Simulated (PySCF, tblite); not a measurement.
# C₄H₁₃FGeSi₂: geometry, infrared bands and NMR shifts

What infrared bands and NMR shifts should C₄H₁₃FGeSi₂ (`C=C(C)[SiH2][CH2][GeH2][SiH2]F`) show?

The runs use tblite 0.8.0 and PySCF 2.14.0, with density-fitted response routines of our own; the level of theory stands in each step. All values are computed, except where a source is named. Atoms are numbered from 0 throughout.

**1. The starting structure**

21 atoms, charge 0, multiplicity 1; geometry from: force field or distance geometry start.

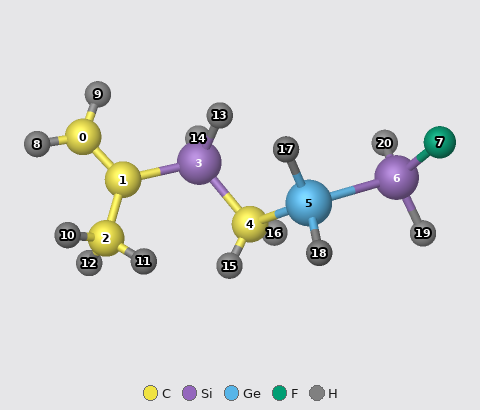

As it starts; carbon yellow, silicon purple, germanium blue, fluorine teal, hydrogen grey, atoms numbered.

**2. Relaxing the molecule with GFN2-xTB**

What the job is given:

```
{"job": {"kind": "relax", "xc": "GFN2-xTB", "basis": "xTB"}, "charge": 0, "multiplicity": 1}
C     -3.010100    -0.133400     1.594900
C     -2.221700     0.134500     0.546800
C     -2.782800     0.175000    -0.832500
Si    -0.429600     0.426600     0.879700
C      0.554400     0.817300    -0.610800
Ge     1.866300    -0.620800    -0.858300
Si     3.970400     0.079500    -0.180100
F      4.979100    -1.233900     0.013200
H     -4.081900    -0.314200     1.468800
H     -2.546200    -0.154000     2.591400
H     -3.682400    -0.485300    -0.924600
H     -2.012800    -0.036200    -1.591900
H     -3.178200     1.233800    -0.946500
H      0.106400    -0.839400     1.446900
H     -0.315300     1.469600     1.911500
H     -0.031100     0.925800    -1.528300
H      1.136800     1.778400    -0.481200
H      1.441700    -1.858400     0.001600
H      1.920400    -1.093700    -2.311500
H      4.450500     1.002200    -1.238000
H      3.857100     0.898200     1.048700
```

Started as:

```sh
$ OMP_NUM_THREADS=1 python probes_run.py task.json out
```

One launch serves the whole session: the jobs run in the order shown.

Standard output:

```text
step      E/eV     max force
  0    -688.66181    2.214
  1    -688.87219    1.023
  2    -688.94913    0.740
  3    -688.99310    0.592
  4    -689.03731    0.413
  5    -689.06356    0.426
  6    -689.08860    0.340
  7    -689.11187    0.421
  8    -689.12985    0.326
  9    -689.14302    0.238
 10    -689.15154    0.206
 11    -689.15719    0.143
 12    -689.16192    0.158
 13    -689.16715    0.206
 14    -689.17356    0.231
 15    -689.17995    0.188
 16    -689.18474    0.168
 17    -689.18823    0.160
 18    -689.19199    0.150
 19    -689.19688    0.188
 20    -689.20198    0.194
 21    -689.20583    0.138
 22    -689.20841    0.115
 23    -689.21066    0.111
 24    -689.21315    0.117
 25    -689.21570    0.105
 26    -689.21802    0.119
 27    -689.22017    0.132
 28    -689.22229    0.117
 29    -689.22430    0.129
 30    -689.22596    0.103
 31    -689.22719    0.086
 32    -689.22825    0.099
 33    -689.22952    0.121
 34    -689.23136    0.142
 35    -689.23395    0.157
 36    -689.23693    0.149
 37    -689.23934    0.109
 38    -689.24097    0.094
 39    -689.24249    0.098
 40    -689.24413    0.100
 41    -689.24558    0.106
 42    -689.24665    0.085
 43    -689.24750    0.087
 44    -689.24850    0.076
 45    -689.24979    0.089
 46    -689.25121    0.106
 47    -689.25253    0.134
 48    -689.25358    0.181
 49    -689.25539    0.113
 50    -689.25808    0.111
 51    -689.25995    0.106
 52    -689.26109    0.072
 53    -689.26177    0.073
 54    -689.26261    0.090
 55    -689.26333    0.111
 56    -689.26415    0.097
 57    -689.26489    0.064
 58    -689.26550    0.063
 59    -689.26602    0.067
 60    -689.26651    0.077
 61    -689.26699    0.052
 62    -689.26741    0.039
 63    -689.26773    0.049
 64    -689.26807    0.067
 65    -689.26848    0.059
 66    -689.26883    0.034
 67    -689.26907    0.031
 68    -689.26929    0.035
 69    -689.26957    0.047
 70    -689.26990    0.041
 71    -689.27018    0.032
 72    -689.27036    0.027
 73    -689.27053    0.038
 74    -689.27075    0.046
 75    -689.27106    0.047
 76    -689.27140    0.043
 77    -689.27170    0.036
 78    -689.27195    0.033
 79    -689.27222    0.035
 80    -689.27252    0.040
 81    -689.27285    0.045
 82    -689.27319    0.048
 83    -689.27355    0.046
 84    -689.27395    0.041
 85    -689.27438    0.045
 86    -689.27479    0.046
 87    -689.27515    0.047
 88    -689.27551    0.047
 89    -689.27592    0.045
 90    -689.27648    0.056
 91    -689.27736    0.084
 92    -689.27882    0.111
 93    -689.28087    0.112
 94    -689.28284    0.082
 95    -689.28413    0.085
 96    -689.28511    0.084
 97    -689.28637    0.086
 98    -689.28791    0.105
 99    -689.28937    0.081
100    -689.29068    0.075
101    -689.29176    0.061
102    -689.29262    0.064
103    -689.29383    0.062
104    -689.29494    0.058
105    -689.29580    0.064
106    -689.29639    0.060
107    -689.29693    0.051
108    -689.29758    0.061
109    -689.29849    0.073
110    -689.29989    0.093
111    -689.30138    0.089
112    -689.30256    0.079
113    -689.30329    0.053
114    -689.30389    0.050
115    -689.30471    0.057
116    -689.30562    0.061
117    -689.30650    0.076
118    -689.30747    0.101
119    -689.30866    0.096
120    -689.30995    0.057
121    -689.31078    0.052
122    -689.31143    0.061
123    -689.31212    0.078
124    -689.31302    0.071
125    -689.31398    0.084
126    -689.31486    0.065
127    -689.31546    0.055
128    -689.31615    0.068
129    -689.31697    0.074
130    -689.31776    0.071
131    -689.31827    0.044
132    -689.31861    0.039
133    -689.31896    0.039
134    -689.31932    0.055
135    -689.31961    0.047
136    -689.31985    0.035
137    -689.32009    0.034
138    -689.32036    0.036
139    -689.32065    0.043
140    -689.32095    0.040
141    -689.32125    0.032
142    -689.32158    0.040
143    -689.32192    0.048
144    -689.32241    0.047
145    -689.32301    0.050
146    -689.32368    0.056
147    -689.32435    0.064
148    -689.32503    0.065
149    -689.32571    0.055
150    -689.32650    0.061
151    -689.32747    0.083
152    -689.32854    0.119
153    -689.32954    0.113
154    -689.33053    0.089
155    -689.33135    0.057
156    -689.33227    0.072
157    -689.33342    0.097
158    -689.33454    0.095
159    -689.33553    0.063
160    -689.33645    0.077
161    -689.33781    0.101
162    -689.33926    0.114
163    -689.34102    0.103
164    -689.34058    0.232
165    -689.34459    0.171
166    -689.34634    0.108
167    -689.34953    0.154
168    -689.35258    0.094
169    -689.35646    0.108
170    -689.35884    0.217
171    -689.35832    0.242
172    -689.36310    0.148
173    -689.36542    0.096
174    -689.36833    0.100
175    -689.36953    0.210
176    -689.37314    0.107
177    -689.37434    0.106
178    -689.37816    0.111
179    -689.38017    0.117
180    -689.38213    0.138
181    -689.38522    0.108
182    -689.38713    0.122
183    -689.38877    0.123
184    -689.39059    0.103
185    -689.39279    0.136
186    -689.39421    0.064
187    -689.39502    0.058
188    -689.39618    0.084
189    -689.39735    0.077
190    -689.39812    0.075
191    -689.39879    0.044
192    -689.39946    0.047
193    -689.40004    0.060
194    -689.40070    0.050
195    -689.40113    0.035
196    -689.40136    0.034
197    -689.40153    0.032
198    -689.40172    0.043
199    -689.40191    0.040
200    -689.40208    0.028
201    -689.40222    0.021
202    -689.40234    0.023
203    -689.40245    0.025
204    -689.40257    0.021
205    -689.40271    0.028
206    -689.40290    0.040
207    -689.40316    0.051
208    -689.40347    0.054
209    -689.40381    0.046
210    -689.40416    0.040
211    -689.40455    0.041
212    -689.40507    0.049
213    -689.40575    0.051
214    -689.40649    0.055
215    -689.40713    0.059
216    -689.40770    0.109
217    -689.40860    0.082
218    -689.41029    0.103
219    -689.41194    0.186
220    -689.41324    0.143
221    -689.41452    0.097
222    -689.41528    0.076
223    -689.41583    0.130
224    -689.41636    0.057
225    -689.41688    0.048
226    -689.41752    0.067
227    -689.41800    0.046
228    -689.41843    0.037
229    -689.41872    0.035
230    -689.41894    0.031
231    -689.41914    0.030
232    -689.41929    0.023
233    -689.41941    0.026
234    -689.41952    0.028
235    -689.41965    0.023
236    -689.41979    0.024
237    -689.41993    0.037
238    -689.42006    0.028
239    -689.42020    0.023
240    -689.42034    0.022
241    -689.42046    0.023
242    -689.42057    0.038
243    -689.42068    0.035
244    -689.42080    0.026
245    -689.42096    0.025
246    -689.42114    0.026
247    -689.42132    0.033
248    -689.42148    0.025
249    -689.42163    0.027
250    -689.42175    0.025
251    -689.42186    0.018
252    -689.42194    0.017
253    -689.42201    0.017
254    -689.42208    0.019
255    -689.42219    0.023
256    -689.42234    0.021
257    -689.42252    0.025
258    -689.42269    0.025
259    -689.42282    0.019
260    -689.42291    0.023
261    -689.42299    0.016
262    -689.42308    0.019
263    -689.42320    0.022
264    -689.42336    0.041
265    -689.42353    0.037
266    -689.42371    0.037
267    -689.42392    0.037
268    -689.42414    0.041
269    -689.42436    0.033
270    -689.42449    0.029
271    -689.42460    0.023
272    -689.42468    0.015
273    -689.42475    0.015
274    -689.42480    0.019
275    -689.42485    0.017
276    -689.42488    0.015
277    -689.42491    0.014
278    -689.42493    0.013
279    -689.42496    0.013
280    -689.42499    0.014
281    -689.42502    0.016
282    -689.42506    0.015
283    -689.42510    0.011
284    -689.42513    0.011
285    -689.42516    0.012
286    -689.42519    0.018
287    -689.42524    0.019
288    -689.42530    0.026
289    -689.42538    0.036
290    -689.42545    0.039
291    -689.42552    0.031
292    -689.42559    0.014
293    -689.42563    0.013
294    -689.42567    0.012
295    -689.42570    0.015
296    -689.42573    0.016
297    -689.42576    0.012
298    -689.42578    0.009
```

Wall time 3.2 s (1 thread of Arm Neoverse V1, shared host).

Relaxation path: (not every step is listed)

```tsv
step	energy from step 0 (eV)	largest force (eV/Å)
0	0.0000	2.2138
1	-0.2104	1.0232
2	-0.2873	0.7401
3	-0.3313	0.5921
4	-0.3755	0.4134
5	-0.4018	0.4257
6	-0.4268	0.3403
7	-0.4501	0.4210
8	-0.4680	0.3256
36	-0.5751	0.1493
64	-0.6063	0.0672
92	-0.6170	0.1109
120	-0.6481	0.0573
148	-0.6632	0.0649
176	-0.7113	0.1065
204	-0.7408	0.0214
232	-0.7575	0.0231
260	-0.7611	0.0226
288	-0.7635	0.0259
293	-0.7638	0.0130
294	-0.7639	0.0124
295	-0.7639	0.0148
296	-0.7639	0.0157
297	-0.7640	0.0122
298	-0.7640	0.0088
```

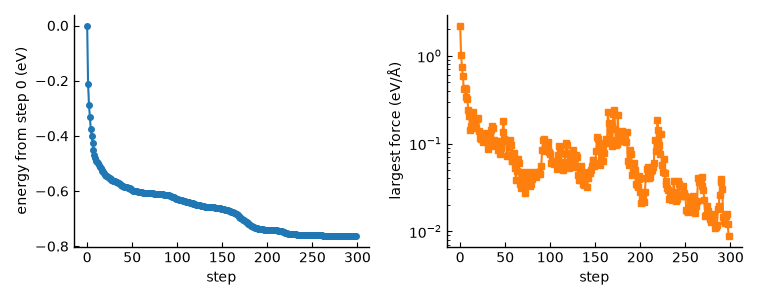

Energy and force, step by step.

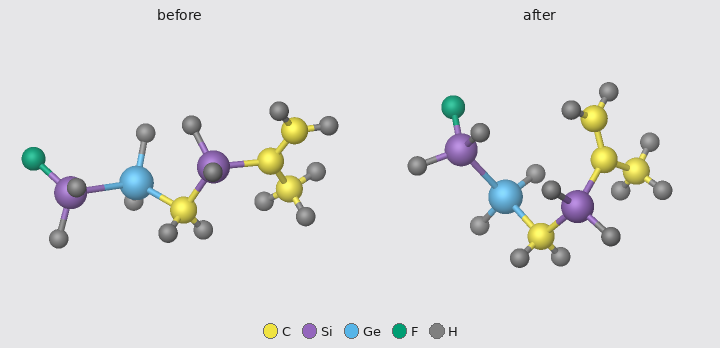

Before and after, at one scale.

Close pairs (by a distance rule), those that changed most:

```tsv
bond	before (Å)	after (Å)	change (Å)
Si3–C4	1.828	1.903	+0.075
Si6–F7	1.667	1.610	-0.057
Ge5–H17	1.566	1.511	-0.055
C2–H12	1.136	1.089	-0.047
C1–Si3	1.846	1.890	+0.044
C4–H16	1.131	1.090	-0.041
C2–H10	1.120	1.089	-0.031
Si6–H19	1.484	1.459	-0.025
```

The next job starts from the end point, and lists it.

**3. Infrared spectrum with GFN2-xTB**

What the job is given:

```
{"job": {"kind": "ir", "xc": "GFN2-xTB", "basis": "xTB"}, "charge": 0, "multiplicity": 1}
C     -1.344576    -0.758988     1.589749
C     -1.552679     0.081592     0.585315
C     -2.564360    -0.215491    -0.479164
Si    -0.559288     1.676883     0.384511
C      0.571727     1.491502    -1.134592
Ge     1.489146    -0.259639    -1.214334
Si     2.786659    -0.759575     0.652708
F      2.861477    -2.362553     0.783976
H     -1.894398    -1.683429     1.692548
H     -0.622757    -0.554864     2.363227
H     -3.086033    -1.151008    -0.284894
H     -2.072649    -0.285742    -1.450439
H     -3.295377     0.589977    -0.538311
H      0.261326     1.904750     1.582669
H     -1.468516     2.816153     0.180000
H     -0.007881     1.626614    -2.047021
H      1.318637     2.285054    -1.123132
H      0.448989    -1.312372    -1.519659
H      2.308053    -0.254325    -2.496891
H      4.187287    -0.366396     0.543847
H      2.226291    -0.336497     1.929416
```

Standard output:

```text
mode    cm-1     km/mol
  1     -16.6      1.38
  2      31.7      0.43
  3      47.8      1.11
  4      68.2      0.09
  5      72.2      0.91
  6     121.0      3.69
  7     153.1      1.36
  8     155.2      2.08
  9     180.8      2.25
 10     252.4      0.41
 11     324.1     46.35
 12     373.5      0.29
 13     378.8      2.13
 14     383.5      5.63
 15     440.6     12.48
 16     463.8     26.48
 17     537.9     78.50
 18     570.2     17.62
 19     583.7     28.87
 20     598.8    131.70
 21     631.0     82.77
 22     648.6     77.27
 23     675.1    287.40
 24     692.1    232.96
 25     713.8     43.01
 26     735.3    252.65
 27     772.8     75.04
 28     786.3    372.10
 29     789.5    239.32
 30     814.1    153.96
 31     881.5    172.51
 32     907.0     38.62
 33     964.9      6.72
 34     997.0      7.13
 35    1011.9     10.92
 36    1037.7      1.08
 37    1095.1     49.67
 38    1221.0      3.40
 39    1397.2      5.13
 40    1423.7      1.01
 41    1441.8      0.54
 42    1480.6      5.99
 43    1486.5      2.58
 44    1684.4      5.42
 45    1842.8    429.70
 46    1937.0    482.13
 47    2186.3    463.29
 48    2197.6    237.32
 49    2280.3    369.48
 50    2299.7    207.90
 51    2963.2     46.87
 52    2974.4     19.15
 53    2985.1     33.30
 54    3009.6     25.72
 55    3019.7     30.67
 56    3064.0     44.18
 57    3103.2     43.68
```

Run time: 1.2 s. Hardware: 1 thread of Arm Neoverse V1, shared host.

The strongest bands and the atoms that carry them (share of the mass-weighted mode):

```tsv
cm⁻¹	km/mol	atoms
675	287.4	H9 28 %, H8 22 %
735	252.7	H20 17 %, H19 15 %, C4 15 %, H17 13 %
786	372.1	C4 27 %, Si3 26 %
790	239.3	H20 25 %, H19 23 %, C4 11 %
1843	429.7	H18 86 %, H17 13 %
1937	482.1	H17 86 %, H18 13 %
2186	463.3	H14 90 %
2280	369.5	H19 86 %, H20 10 %
```

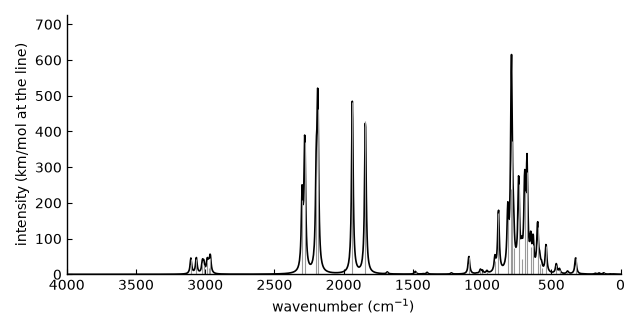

The infrared spectrum from these modes, unscaled. Lines are broadened to a width of 14 cm⁻¹ (Lorentzian).

[end of part 1 of 2]
